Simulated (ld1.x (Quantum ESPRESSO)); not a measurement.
**Pseudopotential generation for scandium: RRKJ, LDA (PW92)**

Task: generate the file, and judge it by its errors in other configurations, its logarithmic derivatives, its ghosts and its cutoff.

The numbers are computed with ld1.x (Quantum ESPRESSO) 7.5 (LDA (PW92), scalar-relativistic, spin-unpolarised reference atom).

## Step 1: The design

Typed settings, in words:

* element: scandium (Sc, Z = 21)
* type: norm-conserving RRKJ (Kleinman–Bylander form)
* frozen core: [Ne]
* valence charge: 11
* reference configuration: 3s2 3p6 3d1 4s2 4p0
* partial waves: 3p (bound): rc 1.55 bohr; 3d (bound): rc 2.25 bohr; 3s (bound): rc 1.15 bohr
* occupied shells without a wave: 4s
* local potential: the s channel
* core correction: Bessel-smoothed model core inside 0.55 bohr

The nodes and maxima of the atom's own shells, from an earlier all-electron run, set the scale for the radii.

All-electron outer shells of the reference configuration (LDA (PW92), scalar-relativistic, ld1.x):

```
shell  level (eV)  outermost node (bohr)  outermost maximum (bohr)
   2s     -472.95                   0.10                      0.28
   2p     -388.02                      –                      0.23
   3s      -54.71                   0.42                      0.92
   3p      -33.57                   0.39                      0.97
   4s       -4.29                   1.33                      3.06
   3d       -3.43                      –                      1.10
   4p       -1.52                   1.49                      4.03
```

## Step 2: Generating the potential

Sc.in

```
 &input
   title='Sc', zed=21., rel=1, dft='PW', iswitch=3,
   config='[Ar] 3d1 4s2 4p0',
   nld=3, rlderiv=2.45, eminld=-6.0, emaxld=5.0, deld=0.02
 /
 &inputp
   pseudotype=2, tm=.false., rho0=0.005, lloc=0,
   nlcc=.true., new_core_ps=.true., rcore=0.55,
   file_pseudopw='Sc.UPF', file_wfcaegen='ae.wfc', file_wfcncgen='nc.wfc', file_beta='beta', file_chi='chi'
 /
3
3P  2  1   6.00   0.00  1.55  1.55  0.0
3D  3  2   1.00   0.00  2.25  2.25  0.0
3S  1  0   2.00   0.00  1.15  1.15  0.0
 &test
   configts(1)='3s2 3p6 3d1 4s2 4p0'
 /
```

The run is started by

```sh
$ ld1.x < Sc.in > Sc.out
```

The output, Sc.out (without the banner and most projector matrices):

```text
     Program LD1 v.7.5
     --------------------------- All-electron run ----------------------------

     Sc
     scalar relativistic calculation

     atomic number is 21.00
     dft =PW   lsd =0 sic =0 latt =0  beta=0.20 tr2=1.0E-14
     Exchange-correlation= PW
                           (   1   4   0   0   0   0   0)
     mesh =1173 r(mesh) = 100.03074 a.u. xmin = -7.00 dx = 0.01250
     1 Ry =  13.60569312 eV, c = 137.03599908

     n l     nl                  e(Ry)          e(Ha)          e(eV)
     1 0     1S 1( 2.00)      -322.3023      -161.1512     -4385.1463
     2 0     2S 1( 2.00)       -34.7614       -17.3807      -472.9532
     2 1     2P 1( 6.00)       -28.5192       -14.2596      -388.0240
     3 0     3S 1( 2.00)        -4.0214        -2.0107       -54.7137
     3 1     3P 1( 6.00)        -2.4671        -1.2336       -33.5672
     3 2     3D 1( 1.00)        -0.2518        -0.1259        -3.4262
     4 0     4S 1( 2.00)        -0.3155        -0.1577        -4.2925
     4 1     4P 1( 0.00)        -0.1117        -0.0559        -1.5203

     final scf error:  7.1E-15 reached in  33 iterations

     Etot =   -1524.639447 Ry,    -762.319723 Ha,  -20743.776439 eV

     Ekin =    1535.300184 Ry,     767.650092 Ha,   20888.823158 eV
     Encl =   -3625.382173 Ry,   -1812.691087 Ha,  -49325.837303 eV
     Eh   =     639.630162 Ry,     319.815081 Ha,    8702.611703 eV
     Exc  =     -74.187620 Ry,     -37.093810 Ha,   -1009.373997 eV

     normalization and overlap integrals

     s(1S/1S) =  1.000000  <r> =   0.0732  <r2> =    0.0072  r(max) =   0.0476
     s(2S/2S) =  1.000000  <r> =   0.3446  <r2> =    0.1405  r(max) =   0.2845
     s(2P/2P) =  1.000000  <r> =   0.3082  <r2> =    0.1174  r(max) =   0.2329
     s(3S/3S) =  1.000000  <r> =   1.0770  <r2> =    1.3404  r(max) =   0.9213
     s(3P/3P) =  1.000000  <r> =   1.1706  <r2> =    1.6191  r(max) =   0.9685
     s(3D/3D) =  1.000000  <r> =   1.8552  <r2> =    4.7245  r(max) =   1.0974
     s(4S/4S) =  1.000000  <r> =   3.6861  <r2> =   15.6489  r(max) =   3.0587
     s(4P/4P) =  1.000000  <r> =   4.9955  <r2> =   29.1847  r(max) =   4.0268

     ------------------------ End of All-electron run ------------------------

     --------------------- Generating NC pseudopotential ---------------------

      Generating local pot.: lloc=0, matching radius rcloc =   1.1500

      Computing core charge for nlcc:

       r > 0.55 : true rho core
      Core charge pseudized with two Bessel functions
      Integrated core pseudo-charge :   8.21

      Wfc   3P  rcut= 1.538  Estimated cut-off energy=       76.06 Ry
      This function has    0 nodes for 0 < r <    1.538

      Wfc   3D  rcut= 2.238  Estimated cut-off energy=       46.63 Ry
      This function has    0 nodes for 0 < r <    2.238

     ------------------- End of pseudopotential generation -------------------

     [... the all-electron block is printed once more ...]


     Computing logarithmic derivative in   2.45775
     Computing logarithmic derivative in   2.45775
     Computing the partial wave expansion
       no projector for channel:   0
     R is outside the sphere for l=    1 j= 0.00
     R is outside the sphere for l=    2 j= 0.00

     ---------------------- Testing the pseudopotential ----------------------

     Sc
     scalar relativistic calculation

     atomic number is 21.00   valence charge is 11.00
     dft =PW   lsd =0 sic =0 latt =0  beta=0.20 tr2=1.0E-14
     mesh =1173 r(mesh) = 100.03074 xmin = -7.00 dx = 0.01250

     n l     nl             e AE (Ry)        e PS (Ry)    De AE-PS (Ry)
     1 0     3S   1( 2.00)       -4.02138       -4.02143        0.00005
     2 1     3P   1( 6.00)       -2.46714       -2.46715        0.00000
     3 2     3D   1( 1.00)       -0.25182       -0.25182        0.00000
     2 0     4S   1( 2.00)       -0.31549       -0.31894        0.00345
     3 1     4P   1( 0.00)       -0.11174       -0.11222        0.00048

     eps = 6.0E-15  iter = 19

     Etot =   -1524.639447 Ry,    -762.319723 Ha,  -20743.776439 eV
     Etotps =  -115.250273 Ry,     -57.625136 Ha,   -1568.059840 eV

     Ekin =      34.275329 Ry,      17.137665 Ha,     466.339611 eV
     Encl =    -179.574537 Ry,     -89.787269 Ha,   -2443.236050 eV
     Ehrt =      72.474746 Ry,      36.237373 Ha,     986.069150 eV
     Ecxc =     -35.504754 Ry,     -17.752377 Ha,    -483.066789 eV
     (Ecc =     -22.039095 Ry,     -11.019548 Ha,    -299.857166 eV)
     Epseu=      -6.921056 Ry,      -3.460528 Ha,     -94.165763 eV

     ---------------------- End of pseudopotential test ----------------------
```

It took 4.7 s on 1 thread of Intel Xeon Platinum 8175M at 2.50GHz, shared host. (Generation and the later configuration tests together.)

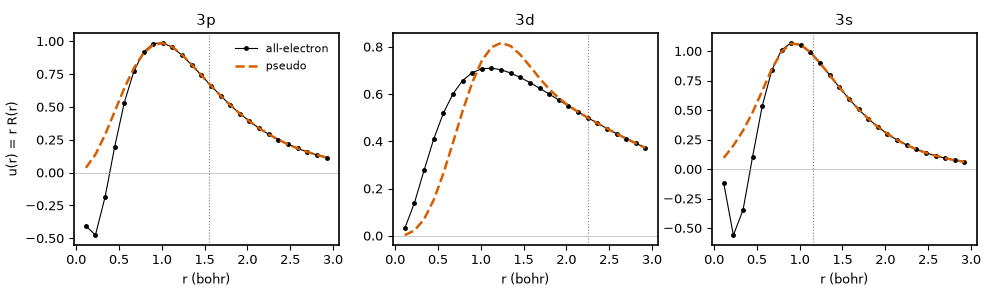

All-electron and pseudo partial waves (3p, 3d, 3s), with the matching radii dotted. The curves join 26 sampled radii, too few to resolve the innermost nodes.

## Step 3: Configuration tests

Sc.test.in

```
 &input
   title='Sc', zed=21., rel=1, dft='PW', iswitch=2,
   config='[Ar] 3d1 4s2 4p0'
 /
 &test
   file_pseudo='Sc.UPF', nconf=10,
   configts(1)='3s2 3p6 3d1 4s2 4p0',
   configts(2)='3s2 3p6 3d1 4s1 4p0',
   configts(3)='3s2 3p6 3d1 4s0 4p0',
   configts(4)='3s2 3p6 3d0 4s0 4p0',
   configts(5)='3s2 3p6 3d1 4s0 4p2',
   configts(6)='3s1 3p6 3d1 4s2 4p0',
   configts(7)='3s2 3p6 3d1 4s1 4p1',
   configts(8)='3s2 3p6 3d0 4s2 4p0',
   configts(9)='3s2 3p6 3d1 4s2 4p0', lsdts(9)=1,
   configts(10)='3s2 3p6 3d1 4s1 4p0', lsdts(10)=1
 /
```

The run is started by

```sh
$ ld1.x < Sc.test.in > Sc.test.out
```

Sc.test.out, the pseudopotential blocks:

```text
     ---------------------- Testing the pseudopotential ----------------------

     Sc
     scalar relativistic calculation

     atomic number is 21.00   valence charge is 11.00
     dft =PW   lsd =0 sic =0 latt =0  beta=0.20 tr2=1.0E-14
     mesh =1173 r(mesh) = 100.03074 xmin = -7.00 dx = 0.01250

     n l     nl             e AE (Ry)        e PS (Ry)    De AE-PS (Ry)
     1 0     3S   1( 2.00)       -4.02138       -4.02143        0.00005
     2 1     3P   1( 6.00)       -2.46714       -2.46715        0.00000
     3 2     3D   1( 1.00)       -0.25182       -0.25182        0.00000
     2 0     4S   1( 2.00)       -0.31549       -0.31894        0.00345
     3 1     4P   1( 0.00)       -0.11174       -0.11222        0.00048

     eps = 5.8E-15  iter = 12

     Etot =   -1524.639447 Ry,    -762.319723 Ha,  -20743.776439 eV
     Etotps =  -115.250272 Ry,     -57.625136 Ha,   -1568.059840 eV

     Ekin =      34.275330 Ry,      17.137665 Ha,     466.339618 eV
     Encl =    -179.574537 Ry,     -89.787269 Ha,   -2443.236049 eV
     Ehrt =      72.474746 Ry,      36.237373 Ha,     986.069149 eV
     Ecxc =     -35.504754 Ry,     -17.752377 Ha,    -483.066790 eV
     (Ecc =     -22.039095 Ry,     -11.019548 Ha,    -299.857166 eV)
     Epseu=      -6.921056 Ry,      -3.460528 Ha,     -94.165767 eV

     ---------------------- End of pseudopotential test ----------------------

     ---------------------- Testing the pseudopotential ----------------------

     Sc
     [...]
     n l     nl             e AE (Ry)        e PS (Ry)    De AE-PS (Ry)
     1 0     3S   1( 2.00)       -4.54185       -4.55676        0.01492  !
     2 1     3P   1( 6.00)       -2.98691       -3.00125        0.01434  !
     3 2     3D   1( 1.00)       -0.75184       -0.76686        0.01502  !
     2 0     4S   1( 1.00)       -0.73155       -0.76009        0.02854  !
     3 1     4P   1( 0.00)       -0.47563       -0.50326        0.02764  !

     eps = 3.3E-15  iter = 22

     Etot =   -1524.120473 Ry,    -762.060237 Ha,  -20736.715438 eV
     Etotps =  -114.716452 Ry,     -57.358226 Ha,   -1560.796844 eV
     dEtot_ae =       0.518974 Ry
     dEtot_ps =       0.533820 Ry,   Delta E=      -0.014846 Ry

     [...]
     ---------------------- End of pseudopotential test ----------------------

     ---------------------- Testing the pseudopotential ----------------------

     Sc
     [...]
     n l     nl             e AE (Ry)        e PS (Ry)    De AE-PS (Ry)
     1 0     3S   1( 2.00)       -5.15690       -5.18931        0.03240  !
     2 1     3P   1( 6.00)       -3.59932       -3.63073        0.03141  !
     3 2     3D   1( 1.00)       -1.33244       -1.36897        0.03654  !
     2 0     4S   1( 0.00)       -1.16411       -1.25825        0.09414  !
     3 1     4P   1( 0.00)       -0.85365       -0.95792        0.10428  !

     eps = 5.1E-16  iter =  9

     Etot =   -1523.168288 Ry,    -761.584144 Ha,  -20723.760300 eV
     Etotps =  -113.711162 Ry,     -56.855581 Ha,   -1547.119178 eV
     dEtot_ae =       1.471159 Ry
     dEtot_ps =       1.539110 Ry,   Delta E=      -0.067951 Ry

     [...]
     ---------------------- End of pseudopotential test ----------------------

     ---------------------- Testing the pseudopotential ----------------------

     Sc
     [...]
     n l     nl             e AE (Ry)        e PS (Ry)    De AE-PS (Ry)
     1 0     3S   1( 2.00)       -6.33555       -6.32129       -0.01426  !
     2 1     3P   1( 6.00)       -4.75073       -4.74104       -0.00969  !
     3 2     3D   1( 0.00)       -2.39133       -2.37724       -0.01409  !
     2 0     4S   1( 0.00)       -1.81793       -1.94663        0.12869  !
     3 1     4P   1( 0.00)       -1.43300       -1.57726        0.14426  !

     eps = 7.5E-15  iter =  7

     Etot =   -1521.323950 Ry,    -760.661975 Ha,  -20698.666805 eV
     Etotps =  -111.850891 Ry,     -55.925446 Ha,   -1521.808903 eV
     dEtot_ae =       3.315497 Ry
     dEtot_ps =       3.399381 Ry,   Delta E=      -0.083884 Ry

     [...]
     ---------------------- End of pseudopotential test ----------------------

     ---------------------- Testing the pseudopotential ----------------------

     Sc
     [...]
     n l     nl             e AE (Ry)        e PS (Ry)    De AE-PS (Ry)
     1 0     3S   1( 2.00)       -4.20397       -4.20086       -0.00310
     2 1     3P   1( 6.00)       -2.64832       -2.64499       -0.00333
     3 2     3D   1( 1.00)       -0.41258       -0.41047       -0.00211
     2 0     4S   1( 0.00)       -0.41246       -0.41646        0.00400
     3 1     4P   1( 2.00)       -0.18810       -0.18393       -0.00417

     eps = 5.6E-15  iter = 20

     Etot =   -1524.211483 Ry,    -762.105742 Ha,  -20737.953693 eV
     Etotps =  -114.810451 Ry,     -57.405225 Ha,   -1562.075758 eV
     dEtot_ae =       0.427964 Ry
     dEtot_ps =       0.439822 Ry,   Delta E=      -0.011858 Ry

     [...]
     ---------------------- End of pseudopotential test ----------------------

     ---------------------- Testing the pseudopotential ----------------------

     Sc
     [...]
     n l     nl             e AE (Ry)        e PS (Ry)    De AE-PS (Ry)
     1 0     3S   1( 1.00)       -5.08246       -5.10390        0.02144  !
     2 1     3P   1( 6.00)       -3.49935       -3.51858        0.01922  !
     3 2     3D   1( 1.00)       -1.16428       -1.14347       -0.02081  !
     2 0     4S   1( 2.00)       -0.86091       -0.87638        0.01547  !
     3 1     4P   1( 0.00)       -0.56578       -0.57876        0.01298  !

     eps = 2.1E-15  iter = 12

     Etot =   -1520.106604 Ry,    -760.053302 Ha,  -20682.103966 eV
     Etotps =  -110.704917 Ry,     -55.352459 Ha,   -1506.217130 eV
     dEtot_ae =       4.532843 Ry
     dEtot_ps =       4.545355 Ry,   Delta E=      -0.012512 Ry

     [...]
     ---------------------- End of pseudopotential test ----------------------

     ---------------------- Testing the pseudopotential ----------------------

     Sc
     [...]
     n l     nl             e AE (Ry)        e PS (Ry)    De AE-PS (Ry)
     1 0     3S   1( 2.00)       -4.11657       -4.11481       -0.00177
     2 1     3P   1( 6.00)       -2.56173       -2.55982       -0.00192
     3 2     3D   1( 1.00)       -0.33612       -0.33481       -0.00131
     2 0     4S   1( 1.00)       -0.36814       -0.37147        0.00333
     3 1     4P   1( 1.00)       -0.15410       -0.15138       -0.00273

     eps = 6.7E-15  iter = 15

     Etot =   -1524.430768 Ry,    -762.215384 Ha,  -20740.937210 eV
     Etotps =  -115.036878 Ry,     -57.518439 Ha,   -1565.156454 eV
     dEtot_ae =       0.208679 Ry
     dEtot_ps =       0.213395 Ry,   Delta E=      -0.004716 Ry

     [...]
     ---------------------- End of pseudopotential test ----------------------

     ---------------------- Testing the pseudopotential ----------------------

     Sc
     [...]
     n l     nl             e AE (Ry)        e PS (Ry)    De AE-PS (Ry)
     1 0     3S   1( 2.00)       -4.94321       -4.91612       -0.02709  !
     2 1     3P   1( 6.00)       -3.36852       -3.34551       -0.02300  !
     3 2     3D   1( 0.00)       -1.06209       -1.03620       -0.02589  !
     2 0     4S   1( 2.00)       -0.84212       -0.85501        0.01289  !
     3 1     4P   1( 0.00)       -0.55488       -0.56620        0.01133  !

     eps = 5.5E-16  iter = 12

     Etot =   -1524.006484 Ry,    -762.003242 Ha,  -20735.164536 eV
     Etotps =  -114.625776 Ry,     -57.312888 Ha,   -1559.563133 eV
     dEtot_ae =       0.632963 Ry
     dEtot_ps =       0.624496 Ry,   Delta E=       0.008467 Ry

     [...]
     ---------------------- End of pseudopotential test ----------------------

     ---------------------- Testing the pseudopotential ----------------------

     Sc
     [...]
     n l     nl             e AE (Ry)        e PS (Ry)    De AE-PS (Ry)
     1 0     3S   1( 1.00)       -4.04317       -4.04145       -0.00172
     2 1     3P   1( 3.00)       -2.48900       -2.48781       -0.00119
     3 2     3D   1( 1.00)       -0.27141       -0.27211        0.00071
     2 0     4S   1( 1.00)       -0.32441       -0.32565        0.00124
     3 1     4P   1( 0.00)       -0.11613       -0.11540       -0.00074
     1 0     3S   2( 1.00)       -3.98889       -3.98847       -0.00042
     2 1     3P   2( 3.00)       -2.43502       -2.43399       -0.00102
     3 2     3D   2( 0.00)       -0.22460       -0.22265       -0.00195
     2 0     4S   2( 1.00)       -0.30422       -0.30974        0.00552  !
     3 1     4P   2( 0.00)       -0.10640       -0.10796        0.00156

     eps = 4.3E-15  iter = 17

     Etot =   -1524.651162 Ry,    -762.325581 Ha,  -20743.935826 eV
     Etotps =  -115.262671 Ry,     -57.631335 Ha,   -1568.228530 eV
     dEtot_ae =      -0.011715 Ry
     dEtot_ps =      -0.012399 Ry,   Delta E=       0.000684 Ry

     [...]
     ---------------------- End of pseudopotential test ----------------------

     ---------------------- Testing the pseudopotential ----------------------

     Sc
     [...]
     n l     nl             e AE (Ry)        e PS (Ry)    De AE-PS (Ry)
     1 0     3S   1( 1.00)       -4.56731       -4.58013        0.01282  !
     2 1     3P   1( 3.00)       -3.01305       -3.02584        0.01279  !
     3 2     3D   1( 1.00)       -0.78232       -0.79604        0.01372  !
     2 0     4S   1( 1.00)       -0.76464       -0.78421        0.01958  !
     3 1     4P   1( 0.00)       -0.50125       -0.52139        0.02014  !
     1 0     3S   2( 1.00)       -4.50273       -4.51721        0.01448  !
     2 1     3P   2( 3.00)       -2.94658       -2.96045        0.01388  !
     3 2     3D   2( 0.00)       -0.70280       -0.72199        0.01920  !
     2 0     4S   2( 0.00)       -0.66800       -0.72444        0.05644  !
     3 1     4P   2( 0.00)       -0.42212       -0.47678        0.05465  !

     eps = 6.0E-15  iter = 21

     Etot =   -1524.162468 Ry,    -762.081234 Ha,  -20737.286812 eV
     Etotps =  -114.749735 Ry,     -57.374868 Ha,   -1561.249683 eV
     dEtot_ae =       0.476979 Ry
     dEtot_ps =       0.500537 Ry,   Delta E=      -0.023559 Ry

     [...]
     ---------------------- End of pseudopotential test ----------------------
```

The tests as a table, with energies relative to 3s2 3p6 3d1 4s2 4p0. Spin-polarised rows fill open shells by Hund's rule and count from the unpolarised reference.

```tsv
valence configuration	charge	ΔE all-electron (eV)	error AE − PS (meV)
3s2 3p6 3d1 4s1 4p0	+1	7.061	-202
3s2 3p6 3d1 4s0 4p0	+2	20.016	-925
3s2 3p6 3d0 4s0 4p0	+3	45.110	-1141
3s2 3p6 3d1 4s0 4p2	0	5.823	-161
3s1 3p6 3d1 4s2 4p0	+1	61.672	-170
3s2 3p6 3d1 4s1 4p1	0	2.839	-64
3s2 3p6 3d0 4s2 4p0	+1	8.612	+115
3s2 3p6 3d1 4s2 4p0 (spin-polarised)	0	-0.159	+9.3
3s2 3p6 3d1 4s1 4p0 (spin-polarised)	+1	6.490	-321
```

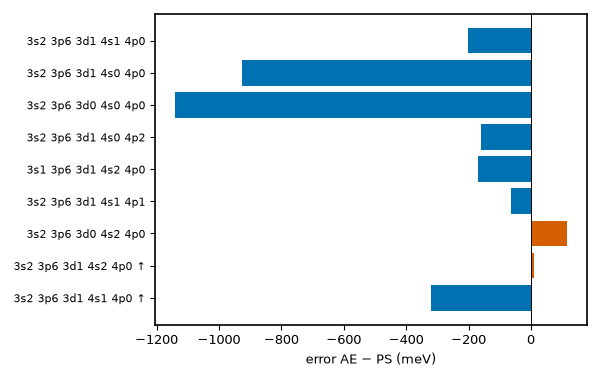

Error of the potential in each test configuration; ↑ marks spin-polarised tests.

## Step 4: Scattering by logarithmic derivatives

Taken from the files of the generation run. The phase is arctan(r·u′/u) with u = r·R, unwrapped, with energies in Ry. A pole is an energy at which the radial function vanishes at the test radius. The pseudo phase is shifted by a multiple of π to meet the all-electron one at the reference energy. Levels narrower than the energy grid can be missing from the poles. The last column is the largest difference on the grid between −1 and +1 Ry.

| channel | radius (bohr) | reference (Ry) | poles AE | poles PS | window around the reference with phases within 0.05 rad (Ry) | largest difference near zero (rad) |
| --- | --- | --- | --- | --- | --- | --- |
| s | 2.46 | -4.02 | -3.94, 3.48 | -3.94, 3.32 | below 0.2 | 0.054 |
| p | 2.46 | -2.47 | -2.32, 4.41 | -2.32, 4.31 | the whole range | 0.020 |
| d | 2.46 | -0.25 | 0.21 | 0.23 | below 1.3 | 0.020 |

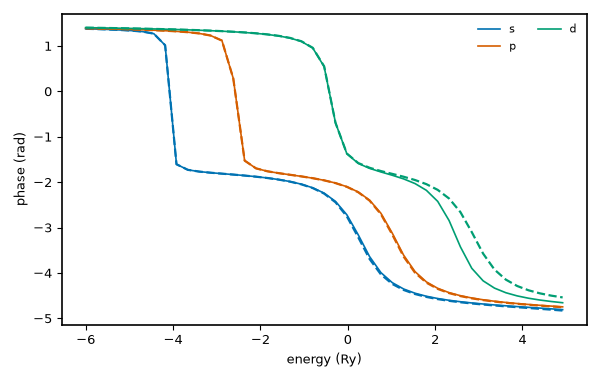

Phases by channel: all-electron solid, pseudo dashed.

## Step 5: Plane-wave convergence, by spherical Bessel functions

A separate test, outside the generator: the pseudo-atom's Hamiltonian at the reference potential is diagonalised in spherical Bessel functions j_l(qr) that vanish at 20 bohr, with q² up to the cutoff.

All-electron valence levels (Ry): 3p -2.4671, 4p -0.1117, 3d -0.2518, 3s -4.0214, 4s -0.3155. The lowest levels of each channel (Ry) by cutoff; the last column sums, over occupied levels, occupation times the distance from the level at 400 Ry. A positive value at high cutoff is not a bound level.

| cutoff (Ry) | p #1 | p #2 | d #1 | s #1 | s #2 | f #1 | Σ f·Δε (mRy) |
| --- | --- | --- | --- | --- | --- | --- | --- |
| 8 | -1.6362 | -0.0650 | 0.0189 | -3.5964 | -0.2830 | 0.1028 | 6178.8 |
| 15 | -2.2766 | -0.0993 | -0.0361 | -3.6382 | -0.2860 | 0.1028 | 2191.4 |
| 30 | -2.4641 | -0.1118 | -0.2471 | -3.9207 | -0.3083 | 0.1028 | 246.0 |
| 45 | -2.4669 | -0.1122 | -0.2517 | -4.0028 | -0.3172 | 0.1028 | 42.5 |
| 60 | -2.4671 | -0.1122 | -0.2518 | -4.0063 | -0.3179 | 0.1028 | 32.9 |
| 90 | -2.4672 | -0.1122 | -0.2518 | -4.0164 | -0.3185 | 0.1028 | 11.1 |
| 100 | -2.4672 | -0.1122 | -0.2518 | -4.0188 | -0.3187 | 0.1028 | 5.8 |
| 140 | -2.4672 | -0.1122 | -0.2518 | -4.0209 | -0.3189 | 0.1028 | 1.2 |
| 160 | -2.4672 | -0.1122 | -0.2518 | -4.0210 | -0.3189 | 0.1028 | 0.9 |
| 200 | -2.4672 | -0.1122 | -0.2518 | -4.0214 | -0.3189 | 0.1028 | 0.1 |
| 400 | -2.4672 | -0.1122 | -0.2518 | -4.0214 | -0.3190 | 0.1028 | 0.0 |

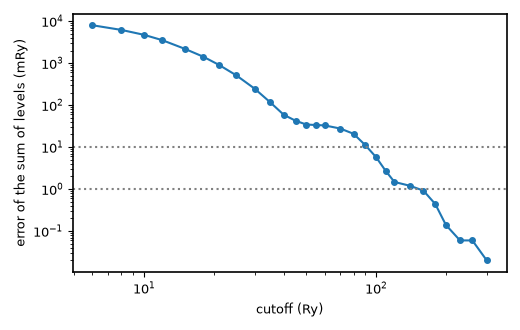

Occupation-weighted error of the valence levels against the cutoff; the dotted lines mark 10 and 1 mRy.

The sum stays within 10 mRy from 100 Ry and within 1 mRy from 160 Ry. The sum leaves out empty levels, which can need more. Ghost test: no level below the all-electron spectrum of its channel (p, d, s, f tested).

## Step 6: Results

```
                                                quantity                               value
               cutoffs for 10 and 1 mRy, occupied levels                   100 Ry and 160 Ry
                                            bound ghosts                          none found
                       largest miss of a reference level                         47 meV (4s)
         largest test error (AE − PS), unpolarised tests  -1141 meV, for 3s2 3p6 3d0 4s0 4p0
largest phase difference near zero energy, channels read                           0.054 rad
```

In words: Already in the reference configuration the 4s level is off by 47 meV; it has no partial wave or projector of its own. By total energies transferability is poor: the largest error is 1141 meV on 45.1 eV, for 3s2 3p6 3d0 4s0 4p0. That test lies far up in energy; among those under 40 eV, nearer to bonding, the largest error is 925 meV. By its cutoff, 100 Ry for the looser tolerance, it is hard. The slowest occupied level is 3s: taken alone it needs 120 Ry to come within 1 mRy, against 70 Ry for 4s. The Bessel-basis test finds no level below the valence levels. Near zero energy the largest phase difference among the channels read is 0.05 rad, in the s channel. All of this concerns the isolated atom, not yet a solid.
